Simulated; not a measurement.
**Molecular dynamics, with input and output: AlSiH4O2F (part 1 of 3)**

The run: molecular dynamics of AlSiH4O2F. Method and program: RKS B3LYP-D4/6-31G.

One setting was made poor on purpose. It belongs to a series of runs on one base structure; here: dynamics from the start.

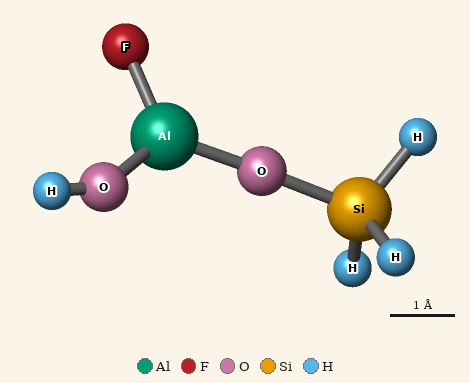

The structure as given in the input (ball-and-stick view, seen at a tilt). Sticks mark near contacts. Bond lengths as drawn: Al–F 1.70 Å, Al–O 1.68 Å, H–O 0.95 Å, H–Si 1.50 Å and O–Si 1.69 Å.

Input file
```yaml
crystal:
  periodic: [false, false, false]
  atoms:
    - { symbol: Al, position_ang: [-0.159506, -0.186768, 0.066383] }
    - { symbol: F, position_ang: [-0.022144, 0.577384, 1.582023] }
    - { symbol: O, position_ang: [1.217517, -0.853711, -0.63377] }
    - { symbol: Si, position_ang: [2.564588, -1.544959, -1.393017] }
    - { symbol: H, position_ang: [2.128905, -2.675853, -2.281481] }
    - { symbol: H, position_ang: [3.264403, -0.506968, -2.223836] }
    - { symbol: H, position_ang: [3.516592, -2.074766, -0.358691] }
    - { symbol: O, position_ang: [-1.67183, -0.24384, -0.673405] }
    - { symbol: H, position_ang: [-2.603825, -0.038719, -0.665806] }
basis:
  gaussian: { orbitals: "6-31G" }
hamiltonian:
  xc: b3lyp
  dispersion: d4
md:
  timestep: 4.0
  n_steps: 40
  ensemble: nvt_nose_hoover
  temperature: 300.0
  initial_velocities: maxwell_boltzmann
  seed: 410229
```

Command:
```bash
dft run input.yaml --threads 1 --pin off --max-ram 2048MiB --backend cpu --events-out ev --progress --plain --runs-dir out
```

The program's output
```
Engine: dft, aarch64-unknown-linux-gnu
Functional definition: B3LYP
  parameter a0 = 0.2
  parameter ax = 0.72
  parameter ac = 0.81
  exchange = (1 - a0 - ax)*slater_x + ax*b88_x + a0*exact_x
  correlation = (1 - ac)*vwn_rpa_c + ac*lyp_c
713 factors; integrals over basis functions are off by at most 1.6e-4 eV
mean field evaluation 1: about -21340.7586 eV, gradient 8.4e1 eV
mean field evaluation 2: about -21309.0474 eV, gradient 1.5e2 eV
mean field evaluation 4: about -21352.7524 eV, gradient 1.1e1 eV
mean field evaluation 8: about -21352.9775 eV, gradient 9.4e-2 eV
mean field -21352.97753505 eV, -784.7074508451 hartree, gradient 3.2e-5 eV, S^2 0.000000; 0 other end points of the search recorded, 0 dependent functions left out
the calculation of the forces begins
reference -21352.97782876 eV, -784.7074616386 hartree; 28, 28 occupied and 33, 33 virtual orbitals, 713 factors
md step     0: t =     0.00 fs  T =   300.0 K  F+E_penalty+E_count = -21353.25022944 eV  E_kin = 0.271446 eV  conserved = -21352.97878344 eV  (25 SCF iters)
these checks for a lower state are left out or cut short: starts, cluster_reference, orbital_swaps, neighbouring_geometries, increment
713 factors; integrals over basis functions are off by at most 1.6e-4 eV
mean field evaluation 16: about -21352.7051 eV, gradient 4.6e0 eV
mean field -21352.81202124 eV, -784.7013683248 hartree, gradient 2.4e-5 eV, S^2 0.000000; 0 other end points of the search recorded, 0 dependent functions left out
[... from here on the field's lines of each further geometry are left out, up to the last ...]
md step     1: t =     4.00 fs  T =   397.6 K  F+E_penalty+E_count = -21353.08436874 eV  E_kin = 0.359763 eV  conserved = -21352.72455934 eV  (28 SCF iters, 7 dispersion substeps)
md step     2: t =     8.00 fs  T =   182.4 K  F+E_penalty+E_count = -21350.82750096 eV  E_kin = 0.165063 eV  conserved = -21350.66219079 eV  (36 SCF iters, 9 dispersion substeps)
md step     3: t =    12.00 fs  T =  2284.0 K  F+E_penalty+E_count = -21351.97802922 eV  E_kin = 2.066598 eV  conserved = -21349.90590206 eV  (32 SCF iters, 9 dispersion substeps)
md step     4: t =    16.00 fs  T = 14301.7 K  F+E_penalty+E_count = -21345.66464305 eV  E_kin = 12.940477 eV  conserved = -21332.31347085 eV  (57 SCF iters, 17 dispersion substeps)
md step     5: t =    20.00 fs  T = 11176.8 K  F+E_penalty+E_count = -21345.06136190 eV  E_kin = 10.112969 eV  conserved = -21332.66856142 eV  (59 SCF iters, 37 dispersion substeps)
md step     6: t =    24.00 fs  T =  8764.6 K  F+E_penalty+E_count = -21345.09918304 eV  E_kin = 7.930382 eV  conserved = -21332.70669567 eV  (65 SCF iters, 37 dispersion substeps)
md step     7: t =    28.00 fs  T =  6909.1 K  F+E_penalty+E_count = -21345.01237974 eV  E_kin = 6.251517 eV  conserved = -21332.68317229 eV  (50 SCF iters, 37 dispersion substeps)
md step     8: t =    32.00 fs  T =  5700.2 K  F+E_penalty+E_count = -21344.99144119 eV  E_kin = 5.157627 eV  conserved = -21332.71499646 eV  (43 SCF iters, 37 dispersion substeps)
md step     9: t =    36.00 fs  T =  4816.6 K  F+E_penalty+E_count = -21344.95149365 eV  E_kin = 4.358145 eV  conserved = -21332.71082773 eV  (49 SCF iters, 37 dispersion substeps)
md step    10: t =    40.00 fs  T =  4075.4 K  F+E_penalty+E_count = -21344.92098608 eV  E_kin = 3.687516 eV  conserved = -21332.71224113 eV  (52 SCF iters, 37 dispersion substeps)
md step    11: t =    44.00 fs  T =  3452.2 K  F+E_penalty+E_count = -21344.93459287 eV  E_kin = 3.123653 eV  conserved = -21332.73241722 eV  (126 SCF iters, 37 dispersion substeps)
md step    12: t =    48.00 fs  T =  2929.1 K  F+E_penalty+E_count = -21344.93774843 eV  E_kin = 2.650294 eV  conserved = -21332.72503459 eV  (53 SCF iters, 37 dispersion substeps)
md step    13: t =    52.00 fs  T =  2502.7 K  F+E_penalty+E_count = -21344.97886553 eV  E_kin = 2.264481 eV  conserved = -21332.73847762 eV  (44 SCF iters, 37 dispersion substeps)
md step    14: t =    56.00 fs  T =  2129.3 K  F+E_penalty+E_count = -21344.98572226 eV  E_kin = 1.926609 eV  conserved = -21332.73574034 eV  (43 SCF iters, 37 dispersion substeps)
md step    15: t =    60.00 fs  T =  1812.5 K  F+E_penalty+E_count = -21344.98503753 eV  E_kin = 1.639947 eV  conserved = -21332.73409791 eV  (43 SCF iters, 37 dispersion substeps)
md step    16: t =    64.00 fs  T =  1533.8 K  F+E_penalty+E_count = -21344.97682687 eV  E_kin = 1.387768 eV  conserved = -21332.74243972 eV  (41 SCF iters, 37 dispersion substeps)
md step    17: t =    68.00 fs  T =  1292.2 K  F+E_penalty+E_count = -21344.93203060 eV  E_kin = 1.169202 eV  conserved = -21332.72507414 eV  (42 SCF iters, 37 dispersion substeps)
md step    18: t =    72.00 fs  T =  1154.7 K  F+E_penalty+E_count = -21344.97285857 eV  E_kin = 1.044788 eV  conserved = -21332.73157631 eV  (43 SCF iters, 37 dispersion substeps)
md step    19: t =    76.00 fs  T =  1071.5 K  F+E_penalty+E_count = -21345.04515638 eV  E_kin = 0.969495 eV  conserved = -21332.74030646 eV  (52 SCF iters, 37 dispersion substeps)
md step    20: t =    80.00 fs  T =   951.9 K  F+E_penalty+E_count = -21345.04990918 eV  E_kin = 0.861283 eV  conserved = -21332.73152872 eV  (44 SCF iters, 37 dispersion substeps)
md step    21: t =    84.00 fs  T =   809.2 K  F+E_penalty+E_count = -21345.03155982 eV  E_kin = 0.732180 eV  conserved = -21332.74004147 eV  (55 SCF iters, 37 dispersion substeps)
md step    22: t =    88.00 fs  T =   671.4 K  F+E_penalty+E_count = -21344.98345997 eV  E_kin = 0.607538 eV  conserved = -21332.73386462 eV  (44 SCF iters, 37 dispersion substeps)
md step    23: t =    92.00 fs  T =   595.0 K  F+E_penalty+E_count = -21344.98016950 eV  E_kin = 0.538366 eV  conserved = -21332.73182154 eV  (43 SCF iters, 37 dispersion substeps)
md step    24: t =    96.00 fs  T =   580.9 K  F+E_penalty+E_count = -21345.04072329 eV  E_kin = 0.525632 eV  conserved = -21332.74450848 eV  (53 SCF iters, 37 dispersion substeps)
md step    25: t =   100.00 fs  T =   554.3 K  F+E_penalty+E_count = -21345.07196373 eV  E_kin = 0.501511 eV  conserved = -21332.74346580 eV  (44 SCF iters, 37 dispersion substeps)
md step    26: t =   104.00 fs  T =   483.9 K  F+E_penalty+E_count = -21345.05995226 eV  E_kin = 0.437830 eV  conserved = -21332.74529753 eV  (60 SCF iters, 37 dispersion substeps)
md step    27: t =   108.00 fs  T =   401.8 K  F+E_penalty+E_count = -21345.02413300 eV  E_kin = 0.363542 eV  conserved = -21332.74274263 eV  (43 SCF iters, 37 dispersion substeps)
md step    28: t =   112.00 fs  T =   362.4 K  F+E_penalty+E_count = -21345.01990343 eV  E_kin = 0.327896 eV  conserved = -21332.74008498 eV  (44 SCF iters, 37 dispersion substeps)
md step    29: t =   116.00 fs  T =   359.8 K  F+E_penalty+E_count = -21345.05618435 eV  E_kin = 0.325584 eV  conserved = -21332.74768169 eV  (44 SCF iters, 37 dispersion substeps)
md step    30: t =   120.00 fs  T =   341.4 K  F+E_penalty+E_count = -21345.06455248 eV  E_kin = 0.308871 eV  conserved = -21332.74374677 eV  (44 SCF iters, 37 dispersion substeps)
md step    31: t =   124.00 fs  T =   306.8 K  F+E_penalty+E_count = -21345.05877434 eV  E_kin = 0.277643 eV  conserved = -21332.74330288 eV  (61 SCF iters, 37 dispersion substeps)
md step    32: t =   128.00 fs  T =   272.1 K  F+E_penalty+E_count = -21345.05114733 eV  E_kin = 0.246199 eV  conserved = -21332.74481106 eV  (61 SCF iters, 37 dispersion substeps)
md step    33: t =   132.00 fs  T =   246.1 K  F+E_penalty+E_count = -21345.04138753 eV  E_kin = 0.222713 eV  conserved = -21332.73930123 eV  (56 SCF iters, 37 dispersion substeps)
md step    34: t =   136.00 fs  T =   238.7 K  F+E_penalty+E_count = -21345.05683793 eV  E_kin = 0.215990 eV  conserved = -21332.74414966 eV  (55 SCF iters, 37 dispersion substeps)
md step    35: t =   140.00 fs  T =   234.0 K  F+E_penalty+E_count = -21345.06911332 eV  E_kin = 0.211772 eV  conserved = -21332.74437276 eV  (45 SCF iters, 37 dispersion substeps)
md step    36: t =   144.00 fs  T =   226.8 K  F+E_penalty+E_count = -21345.07522576 eV  E_kin = 0.205170 eV  conserved = -21332.74179599 eV  (53 SCF iters, 37 dispersion substeps)
md step    37: t =   148.00 fs  T =   221.7 K  F+E_penalty+E_count = -21345.08988715 eV  E_kin = 0.200560 eV  conserved = -21332.74671087 eV  (56 SCF iters, 37 dispersion substeps)
md step    38: t =   152.00 fs  T =   211.6 K  F+E_penalty+E_count = -21345.09258241 eV  E_kin = 0.191483 eV  conserved = -21332.74509242 eV  (47 SCF iters, 37 dispersion substeps)
md step    39: t =   156.00 fs  T =   194.7 K  F+E_penalty+E_count = -21345.09059547 eV  E_kin = 0.176156 eV  conserved = -21332.74631689 eV  (43 SCF iters, 37 dispersion substeps)
the calculation of the forces begins
reference -21344.82815831 eV, -784.4079667736 hartree; 28, 28 occupied and 33, 33 virtual orbitals, 712 factors
712 factors; integrals over basis functions are off by at most 1.5e-4 eV
mean field evaluation 480: about -21344.8254 eV, gradient 1.2e-1 eV
mean field -21344.82774531 eV, -784.4079515964 hartree, gradient 1.6e-5 eV, S^2 0.000000; 3 other end points of the search recorded, 0 dependent functions left out
the calculation of the forces begins
reference -21344.82815831 eV, -784.4079667736 hartree; 28, 28 occupied and 33, 33 virtual orbitals, 712 factors
md step    40: t =   160.00 fs  T =   175.1 K  F+E_penalty+E_count = -21345.08340233 eV  E_kin = 0.158443 eV  conserved = -21332.74621585 eV  (119 SCF iters, 37 dispersion substeps)
```

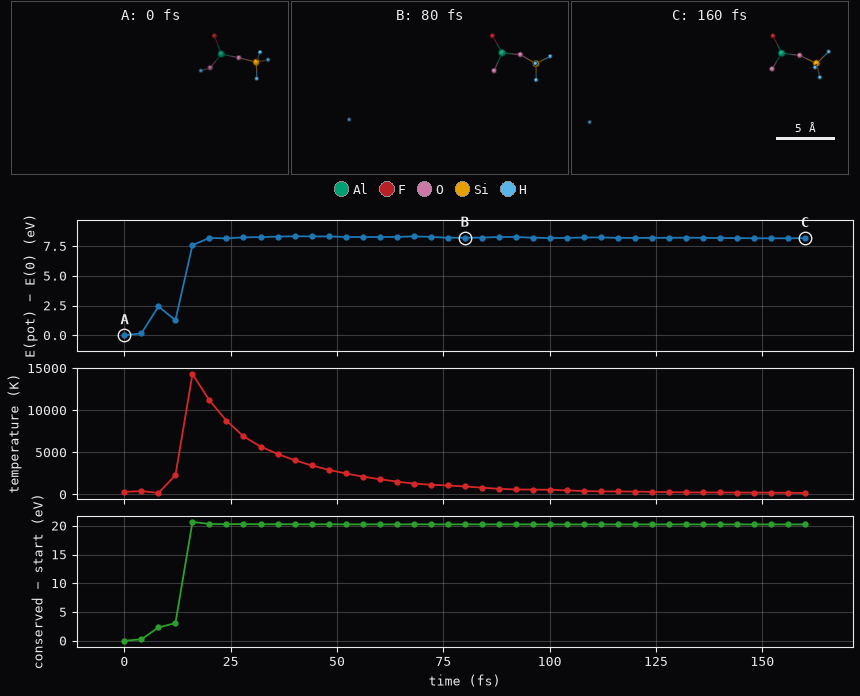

Frames of the molecular dynamics (ball-and-stick, seen at a tilt) above the curves, on which the letters mark them. The trajectory kept here has 41 frames over 160 fs. The temperature starts at 300 K, ranges from 175 to 14302 K and averages 402 K over the second half. The potential energy ends 8.167 eV above its first value. The conserved quantity stays within 21 eV. After an unweighted best fit of the last frame on the first, the root-mean-square displacement is 7.22 Å, and H9 has moved furthest (20.36 Å).

```
Total energy: -21345.08381532 eV, -784.4173619957 hartree
Atom 0 at     0.071060    -0.287616     0.172313 Å, force     1.059749     0.440824     0.606649 eV/Å
Atom 1 at    -0.005658     0.698848     1.550918 Å, force     0.113983     0.040488     0.068917 eV/Å
Atom 2 at     1.550441    -0.787915    -0.491034 Å, force     0.054058    -0.200939    -0.168486 eV/Å
Atom 3 at     2.713097    -1.579192    -1.470813 Å, force    -0.167297     0.128692     0.352989 eV/Å
Atom 4 at     2.180359    -1.726681    -2.862198 Å, force    -0.010645    -0.056229    -0.077693 eV/Å
Atom 5 at     3.923353    -0.706550    -1.488430 Å, force     0.179350     0.001782    -0.038754 eV/Å
Atom 6 at     3.029665    -2.927413    -0.876657 Å, force     0.000226     0.091763    -0.089280 eV/Å
Atom 7 at    -1.382683    -0.781269    -0.576790 Å, force    -1.231805    -0.445345    -0.654762 eV/Å
Atom 8 at   -23.320936     8.914014    -4.183168 Å, force     0.002381    -0.001036     0.000421 eV/Å
Dipole moment:    -1.404411     0.580909    -0.639391 e Å
```

Trajectory as extended XYZ (Å, eV, eV/Å), 41 frames, from step=0 to step=40
```
9
Properties=species:S:1:pos:R:3:forces:R:3 step=0 time_fs=0.0 energy=-21353.25023 temperature=300.0
Al   -0.1595   -0.1868    0.0664    0.0058   0.0006   0.0018
F    -0.0221    0.5774    1.5820    0.0015  -0.0022  -0.0035
O     1.2175   -0.8537   -0.6338    0.0001  -0.0013  -0.0005
Si    2.5646   -1.5450   -1.3930   -0.0004  -0.0011   0.0046
H     2.1289   -2.6759   -2.2815    0.0008  -0.0002  -0.0023
H     3.2644   -0.5070   -2.2238    0.0008   0.0001  -0.0003
H     3.5166   -2.0748   -0.3587   -0.0006   0.0024   0.0000
O    -1.6718   -0.2438   -0.6734   -0.0076   0.0016   0.0010
H    -2.6038   -0.0387   -0.6658   -0.0002   0.0001  -0.0008
9
Properties=species:S:1:pos:R:3:forces:R:3 step=1 time_fs=4.0 energy=-21353.08437 temperature=397.6
Al   -0.1707   -0.1918    0.0618    0.5911   0.2160   0.5194
F    -0.0141    0.5877    1.5984   -0.1299  -0.3249  -0.6305
O     1.2418   -0.8264   -0.6314   -0.7167   0.0603   0.2800
Si    2.5502   -1.5507   -1.3950    0.5817  -1.0864   0.6481
H     2.1682   -2.6557   -2.3472   -0.1823   0.0801   0.1038
H     3.2847   -0.5455   -2.1195    0.5144   0.8724  -0.7005
H     3.5638   -2.1408   -0.3944   -0.5483   0.1589  -0.2199
O    -1.6723   -0.2611   -0.6795    3.0107  -0.7764   0.2600
H    -2.5416   -0.0164   -0.7402   -3.1208   0.7999  -0.2603
9
Properties=species:S:1:pos:R:3:forces:R:3 step=2 time_fs=8.0 energy=-21350.82750 temperature=182.4
Al   -0.1784   -0.1955    0.0602    2.1123   0.7673   1.7550
F    -0.0071    0.5955    1.6097   -0.1871  -0.5124  -0.9478
O     1.2592   -0.7985   -0.6263   -0.8827  -0.1040   0.3291
Si    2.5390   -1.5624   -1.3935    1.5008   0.9038  -0.9514
H     2.1796   -2.6234   -2.3969   -0.3135   0.0792   0.0482
H     3.3838   -0.4503   -2.1225   -0.6404  -0.7037   0.3157
H     3.5269   -2.1825   -0.4639   -0.1097  -0.1413   0.3816
O    -1.6436   -0.2858   -0.6832   -7.7447   1.5426  -1.9601
H    -2.9579    0.1287   -0.8544    6.2650  -1.8315   1.0297
```

Run time: the B3LYP-D4/6-31G dynamics run behind this (9 atoms in its input) needed 2.6 min of wall time on one thread of Arm Neoverse V1, with a peak memory of 0.14 GiB. The host was shared, so the time is rough. The program was a development build.
